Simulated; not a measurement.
**A family of molecules: the dipole moment**

All atoms of one element are swapped for its congeners: CHF2I (difluoroiodomethane) `FC(F)I`; CHCl2I (dichloroiodomethane) `ClC(Cl)I`; CHBr2I `BrC(Br)I`. All are singlets with charge 0.

Shapes, held fixed at every level: PBE0-D4/def2-TZVP. Programs: an electronic-structure code. Values in D.

```csv
level,CHF2I,CHCl2I,CHBr2I
PBE-D4/def2-TZVPP,1.19,0.88,0.79
r2SCAN-D4/def2-TZVPP,1.26,0.94,0.85
B3LYP-D4/def2-TZVPP,1.28,0.94,0.84
wB97M-V/def2-TZVPP,1.28,0.95,0.86
```

At wB97M-V/def2-TZVPP the dipole moment falls at every step, from 1.28 to 0.86 D. Every level shows the same order. For atoms past krypton def2 sets carry core potentials with scalar relativity. Relativity is left out for Br unless named. Magnitudes only: a dipole under 1 D may point either way.

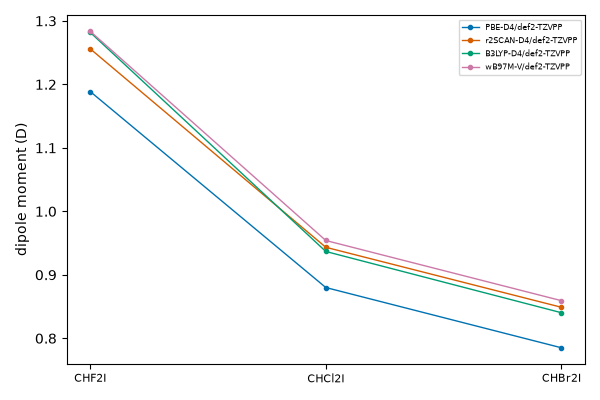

The trend along the series, level by level.

Time and hardware: 12 timed runs behind this (inputs of 5 atoms) took 1.4 to 10 s of wall time each (median 3.8 s), on 2 to 4 threads of Arm Neoverse V2 (where recorded). Some hosts were shared, so the times are rough. The program was a development build.
